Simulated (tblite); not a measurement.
# Geometry relaxation of C₆H₁₂S (part 1 of 2)

C₆H₁₂S, computed with GFN2-xTB geometry optimisation, gas phase (tblite 0.8.0).

It belongs to a series of runs on one base structure; here: ring closed by a new C-C bond.

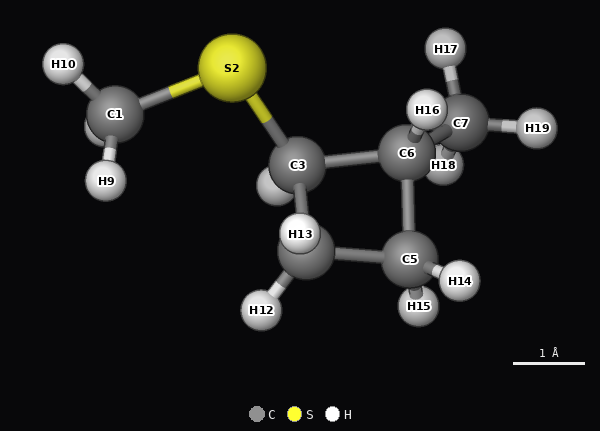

*The starting structure (ball-and-stick view, seen at a tilt; atoms are numbered from 1 in the order of the input).*

Bond lengths as drawn: C–C 1.51 to 1.57 Å, C–H 1.08 to 1.11 Å and C–S 1.81 Å.

## Results in brief

- outcome: converged
- total energy: −604.0083 eV
- hardware: 1 CPU thread, shared host
- peak memory: 0.18 GiB

## The input
```
{"job": {"kind": "relax", "xc": "GFN2-xTB", "basis": "xTB"}, "charge": 0, "multiplicity": 1}
C      2.899600     0.179600     0.842800
S      1.284500    -0.279100     1.527600
C      0.334300    -0.105100     0.001700
C     -0.039800     1.377700    -0.321900
C     -1.435000     0.855200    -0.723400
C     -1.201400    -0.342200     0.223500
C     -1.745500    -1.675500    -0.235200
H      3.174100    -0.492100     0.037200
H      2.865800     1.203300     0.463500
H      3.650200     0.122600     1.628300
H      0.733400    -0.645700    -0.863700
H      0.537500     1.838800    -1.109600
H     -0.076100     2.051000     0.557200
H     -2.269100     1.508200    -0.478500
H     -1.505000     0.596500    -1.789600
H     -1.544600    -0.112200     1.257600
H     -1.395900    -2.479400     0.427200
H     -1.435700    -1.921600    -1.253800
H     -2.841100    -1.670800    -0.198200
```

The first line tells a small driver script what to run in tblite; the rest is the geometry in Å.

Launched with:
```bash
OMP_NUM_THREADS=1 python <driver script> task.json out
```

## The program's output
```
step      E/eV     max force
  0    -603.78839    1.950
  1    -603.87487    0.864
  2    -603.94037    0.792
  3    -603.96319    0.400
  4    -603.97013    0.166
  5    -603.97288    0.174
  6    -603.97589    0.154
  7    -603.97776    0.103
  8    -603.97938    0.116
  9    -603.98066    0.099
 10    -603.98172    0.086
 11    -603.98251    0.070
 12    -603.98321    0.084
 13    -603.98397    0.083
 14    -603.98487    0.088
 15    -603.98589    0.085
 16    -603.98709    0.085
 17    -603.98851    0.095
 18    -603.99009    0.108
 19    -603.99158    0.105
 20    -603.99281    0.079
 21    -603.99388    0.075
 22    -603.99506    0.106
 23    -603.99648    0.121
 24    -603.99797    0.124
 25    -603.99919    0.091
 26    -604.00011    0.071
 27    -604.00085    0.088
 28    -604.00162    0.102
 29    -604.00240    0.084
 30    -604.00301    0.055
 31    -604.00339    0.038
 32    -604.00366    0.053
 33    -604.00391    0.051
 34    -604.00414    0.034
 35    -604.00434    0.031
 36    -604.00456    0.040
 37    -604.00485    0.049
 38    -604.00521    0.048
 39    -604.00555    0.055
 40    -604.00582    0.040
 41    -604.00602    0.042
 42    -604.00621    0.037
 43    -604.00641    0.038
 44    -604.00659    0.037
 45    -604.00673    0.026
 46    -604.00685    0.026
 47    -604.00693    0.022
 48    -604.00699    0.019
 49    -604.00705    0.022
 50    -604.00711    0.024
 51    -604.00719    0.024
 52    -604.00727    0.022
 53    -604.00734    0.019
 54    -604.00741    0.019
 55    -604.00747    0.022
 56    -604.00754    0.018
 57    -604.00760    0.017
 58    -604.00765    0.018
 59    -604.00770    0.018
 60    -604.00775    0.021
 61    -604.00780    0.019
 62    -604.00784    0.017
 63    -604.00787    0.015
 64    -604.00789    0.017
 65    -604.00792    0.018
 66    -604.00795    0.015
 67    -604.00799    0.019
 68    -604.00803    0.016
 69    -604.00806    0.015
 70    -604.00810    0.013
 71    -604.00813    0.017
 72    -604.00816    0.018
 73    -604.00819    0.016
 74    -604.00822    0.015
 75    -604.00825    0.011
 76    -604.00826    0.010
 77    -604.00828    0.009
```

## Trajectory as extended XYZ (Å, eV, eV/Å), 12 of the 78 frames kept, from step=0 to step=77
```
19
Properties=species:S:1:pos:R:3:forces:R:3 step=0 energy=-603.78839
C     2.8996    0.1796    0.8428    0.3090   0.3280   0.0070
S     1.2845   -0.2791    1.5276    0.4360  -0.3330  -0.1780
C     0.3343   -0.1051    0.0017   -1.2590   1.1000   1.0040
C    -0.0398    1.3777   -0.3219   -0.1090  -0.4530  -0.3740
C    -1.4350    0.8552   -0.7234   -0.0630   0.5040   0.3960
C    -1.2014   -0.3422    0.2235    0.2630  -0.1270  -0.7780
C    -1.7455   -1.6755   -0.2352   -0.2380  -0.5340   0.2840
H     3.1741   -0.4921    0.0372   -0.0670  -0.1390  -0.0300
H     2.8658    1.2033    0.4635   -0.0870  -0.1140   0.0790
H     3.6502    0.1226    1.6283   -0.1530  -0.0500   0.0270
H     0.7334   -0.6457   -0.8637    0.0120   0.0740   0.4530
H     0.5375    1.8388   -1.1096    0.1860   0.2210  -0.1810
H    -0.0761    2.0510    0.5572    0.0890  -0.6320  -0.4160
H    -2.2691    1.5082   -0.4785   -0.0900   0.0220   0.0190
H    -1.5050    0.5965   -1.7896    0.1370  -0.1240   0.4380
H    -1.5446   -0.1122    1.2576    0.4910  -0.1330  -0.6740
H    -1.3959   -2.4794    0.4272   -0.0680   0.2220  -0.1760
H    -1.4357   -1.9216   -1.2538   -0.0190   0.1540   0.1490
H    -2.8411   -1.6708   -0.1982    0.2290   0.0150  -0.0500
19
Properties=species:S:1:pos:R:3:forces:R:3 step=7 energy=-603.97776
C     2.9165    0.1851    0.8327    0.0030  -0.0050   0.0110
S     1.3146   -0.3153    1.5269    0.0210   0.0190  -0.0070
C     0.2973   -0.0645    0.0441   -0.0880   0.0340   0.0150
C    -0.0466    1.3782   -0.3520   -0.0020  -0.0230   0.0140
C    -1.4540    0.8811   -0.7160    0.0450   0.0290   0.0430
C    -1.2075   -0.3406    0.1895   -0.0170  -0.0260  -0.0090
C    -1.7498   -1.6889   -0.2395   -0.0050  -0.0160   0.0030
H     3.1806   -0.4989    0.0299    0.0320   0.0380   0.0050
H     2.8574    1.2080    0.4670   -0.0210  -0.0640   0.0260
H     3.6425    0.1184    1.6369   -0.0090  -0.0030  -0.0310
H     0.7352   -0.6283   -0.7790    0.0760  -0.0500   0.0140
H     0.5517    1.8458   -1.1331   -0.0420  -0.0430   0.0040
H    -0.0651    2.0148    0.5320    0.0140   0.0510  -0.0670
H    -2.2942    1.5271   -0.4668    0.0540  -0.0310  -0.0220
H    -1.5065    0.5864   -1.7643   -0.0780   0.0430   0.0520
H    -1.5127   -0.1246    1.2155   -0.0370  -0.0090  -0.0060
H    -1.3924   -2.4736    0.4274    0.0040   0.0680  -0.0540
H    -1.4379   -1.9247   -1.2565   -0.0160   0.0020   0.0380
H    -2.8391   -1.6763   -0.2023    0.0660  -0.0160  -0.0290
19
Properties=species:S:1:pos:R:3:forces:R:3 step=14 energy=-603.98487
C     2.9173    0.1787    0.8342    0.0000   0.0260   0.0120
S     1.3158   -0.3150    1.5364    0.0300  -0.0010   0.0210
C     0.2946   -0.0661    0.0554   -0.0580   0.0650   0.0090
C    -0.0452    1.3738   -0.3564   -0.0040   0.0190  -0.0220
C    -1.4573    0.8851   -0.7062    0.0020   0.0380  -0.0140
C    -1.2120   -0.3413    0.1895   -0.0060  -0.0040   0.0150
C    -1.7473   -1.6880   -0.2467    0.0080  -0.0340  -0.0070
H     3.1952   -0.4924    0.0246   -0.0470  -0.0080   0.0310
H     2.8457    1.2012    0.4734    0.0190  -0.0080   0.0130
H     3.6463    0.1144    1.6356   -0.0160   0.0070  -0.0140
H     0.7525   -0.6374   -0.7517   -0.0120  -0.0280  -0.0450
H     0.5445    1.8244   -1.1515    0.0210  -0.0390  -0.0490
H    -0.0540    2.0393    0.5056    0.0220  -0.0140   0.0020
H    -2.2895    1.5371   -0.4527    0.0100   0.0020   0.0700
H    -1.5375    0.6011   -1.7531   -0.0020  -0.0120  -0.0420
H    -1.5305   -0.1328    1.2113   -0.0060  -0.0010   0.0600
H    -1.3788   -2.4647    0.4213   -0.0260   0.0000  -0.0380
H    -1.4339   -1.9231   -1.2619    0.0180   0.0080  -0.0080
H    -2.8360   -1.6850   -0.2145    0.0480  -0.0150   0.0060
19
Properties=species:S:1:pos:R:3:forces:R:3 step=21 energy=-603.99388
C     2.9115    0.1819    0.8481   -0.0120   0.0160  -0.0070
S     1.3091   -0.2973    1.5558   -0.0310   0.0230   0.0480
C     0.2843   -0.0623    0.0717    0.0230   0.0000   0.0070
C    -0.0375    1.3668   -0.3847    0.0130  -0.0170   0.0050
C    -1.4669    0.8966   -0.6865   -0.0150   0.0130   0.0330
C    -1.2216   -0.3382    0.2012    0.0430  -0.0360   0.0040
C    -1.7281   -1.6876   -0.2635   -0.0280  -0.0430  -0.0060
H     3.1712   -0.4949    0.0387   -0.0160  -0.0090  -0.0160
H     2.8434    1.2038    0.4881    0.0320   0.0200  -0.0170
H     3.6528    0.1128    1.6372   -0.0470  -0.0030   0.0220
H     0.7373   -0.6515   -0.7252    0.0200  -0.0620  -0.0310
H     0.5460    1.7520   -1.2186   -0.0040   0.0210   0.0010
H    -0.0103    2.0745    0.4420    0.0430  -0.0120  -0.0040
H    -2.2682    1.5588   -0.3736   -0.0560   0.0420  -0.0270
H    -1.5965    0.6324   -1.7345   -0.0350  -0.0200   0.0240
H    -1.5608   -0.1531    1.2223    0.0530   0.0150   0.0090
H    -1.3590   -2.4746    0.3905    0.0440   0.0120   0.0040
H    -1.4021   -1.9004   -1.2791    0.0150   0.0210  -0.0220
H    -2.8146   -1.7106   -0.2374   -0.0410   0.0200  -0.0250
19
Properties=species:S:1:pos:R:3:forces:R:3 step=28 energy=-604.00162
C     2.8956    0.1918    0.8590    0.0110  -0.0020   0.0020
S     1.2920   -0.2569    1.5757   -0.0940   0.0210  -0.0330
C     0.2814   -0.0705    0.0723    0.0420   0.0070   0.0030
C    -0.0299    1.3525   -0.4116    0.0120  -0.0150  -0.0120
C    -1.4809    0.9089   -0.6574    0.0090  -0.0270   0.0040
C    -1.2242   -0.3393    0.2116    0.0430   0.0040   0.0150
C    -1.7156   -1.6863   -0.2810    0.0010   0.0350  -0.0020
H     3.1334   -0.4966    0.0533    0.0250  -0.0180  -0.0170
H     2.8588    1.2123    0.4913   -0.0130   0.0290  -0.0070
H     3.6303    0.1085    1.6511    0.0320  -0.0070   0.0230
H     0.7364   -0.6897   -0.7043    0.0120   0.0210   0.0400
H     0.5377    1.6998   -1.2734   -0.0370   0.0050  -0.0190
H     0.0534    2.0856    0.3900   -0.0210  -0.0450  -0.0060
H    -2.2623    1.5855   -0.3186    0.0270  -0.0070   0.0150
H    -1.6624    0.6467   -1.6983    0.0050   0.0060   0.0030
H    -1.5469   -0.1711    1.2409   -0.0050  -0.0270  -0.0070
H    -1.3301   -2.4775    0.3590   -0.0200   0.0090  -0.0030
H    -1.3746   -1.8700   -1.2983   -0.0110   0.0130  -0.0090
H    -2.8020   -1.7245   -0.2689   -0.0180  -0.0020   0.0110
19
Properties=species:S:1:pos:R:3:forces:R:3 step=35 energy=-604.00434
C     2.8887    0.1960    0.8689    0.0200   0.0060   0.0070
S     1.2767   -0.2234    1.5882    0.0050   0.0020  -0.0200
C     0.2849   -0.0721    0.0726    0.0000  -0.0260   0.0000
C    -0.0257    1.3414   -0.4360   -0.0020  -0.0100   0.0120
C    -1.4855    0.9117   -0.6397   -0.0150  -0.0100  -0.0070
C    -1.2204   -0.3414    0.2180   -0.0060   0.0040  -0.0060
C    -1.7097   -1.6813   -0.2943    0.0040   0.0120   0.0050
H     3.1204   -0.4981    0.0651   -0.0080  -0.0050   0.0110
H     2.8626    1.2161    0.4972    0.0060   0.0080  -0.0060
H     3.6239    0.1057    1.6602    0.0180   0.0060   0.0220
H     0.7486   -0.7089   -0.6828    0.0100   0.0070   0.0070
H     0.5186    1.6684   -1.3204   -0.0020   0.0010   0.0100
H     0.0811    2.0827    0.3531    0.0060   0.0290  -0.0080
H    -2.2449    1.5976   -0.2732   -0.0070   0.0000   0.0140
H    -1.7021    0.6590   -1.6754   -0.0110  -0.0090  -0.0150
H    -1.5442   -0.1931    1.2500    0.0170  -0.0030  -0.0100
H    -1.3213   -2.4776    0.3368   -0.0090  -0.0230  -0.0140
H    -1.3650   -1.8458   -1.3138   -0.0290  -0.0110  -0.0010
H    -2.7964   -1.7277   -0.2819    0.0040   0.0210   0.0000
```

The GFN2-xTB geometry optimisation behind this (19 atoms in its input) took 0.37 s of wall time on one thread of Arm Neoverse V2. The machine was shared, so the time is rough.
